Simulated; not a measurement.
# TePtSe monolayer, Janus: energy less the reference against strain, fitted and tested on a withheld row

System: TePtSe monolayer, Janus, 1 Pt, 1 Se and 1 Te in the cell. From the study “TePtSe monolayer, Janus: modes against uniaxial strain along a, the zigzag direction, with the width clamped”.

Method: DFT PBEsol, scalar-relativistic, plane waves, PAW; PAW set soft_1. Settings shared by all rows: cutoff 420 eV. The width is clamped, so the contraction across the strain that a free sheet shows is left out. Spin-orbit coupling is left out, which can matter for the heavy elements here. The starting cell was built on a prototype and not taken from a measurement. The PAW files were made for PBE; the program adapts parts of them to the functional of the run, but their partial waves stay those of PBE, an approximation that was not tested in this session. Only the zone centre was solved, so an instability at another wavevector cannot show here.

Energies are extrapolated to zero smearing, and E0 is that at rest; the cell is clamped and the atoms are relaxed.

Results; the value marked ? is withheld:

```
strain (%)  energy less the reference (meV/atom)
        -3                                  8.17
        -2                                  3.61
        -1                                  0.90
         0                                  0.00
         1                                  0.90
         2                                     ?
         3                                  7.96
         4                                 14.05
         5                                 21.78
```

**Question.** Choose a law, fit it, and give the withheld energy less the reference (strain = 2 %).

**Law.** Counted from rest, the energy starts with the square of the strain, and a cubic term holds the first anharmonic part. In symbols, E = c2 x² + c3 x³, x in %, with energy less the reference in meV/atom.

**Fit.** Least squares on 7 rows gives c2 = 0.89508 and c3 = -0.0046084.

```csv
strain (%),computed,fit,computed − fit
-3,8.17,8.180,-0.010
-2,3.61,3.617,-0.007
-1,0.90,0.900,0.000
1,0.90,0.890,0.010
3,7.96,7.931,0.029
4,14.05,14.026,0.024
5,21.78,21.801,-0.021
```

The cubic term is negative, so stretching costs less than compression of the same size.

**Prediction.** At strain = 2 % the law predicts 3.543 meV/atom. The computed value is 3.56 meV/atom, 0.017 above the prediction. The row lies between fitted rows, so this is an interpolation. The miss is about equal to the rms residual of the fit, 0.017.

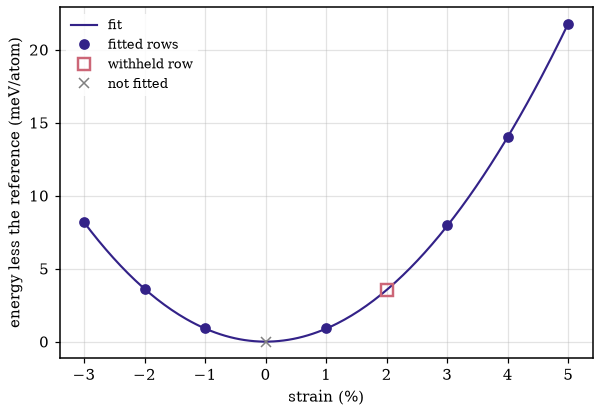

The rows, the fitted law and the withheld row.

Measured cost of this study's runs, whether or not they are used above (PBEsol, TePtSe, 3 atoms, cutoff 420 eV), all on 4 threads of Arm Neoverse V1, shared host:

| run | k-mesh | runs | wall time |
| --- | --- | --- | --- |
| cell relaxation | 6×6×1 | 1 | 19 s |
| cell relaxation | 9×9×1 | 2 | 25 to 28 s each |
| DFPT phonons | 9×9×1 | 9 | 81 s to 2 min each |
| relaxation of atoms | 9×9×1 | 8 | 41 to 57 s each |

[Logs are printed without paths, hosts, clocks, repeated set-up lines and the standing remarks that a program may print on its own settings, such as how far it seeks lower states.]

[Hosts, paths, dates, database ids (printed as entryN), source tags and the programs' standing remarks are cut or masked in the printed files.]
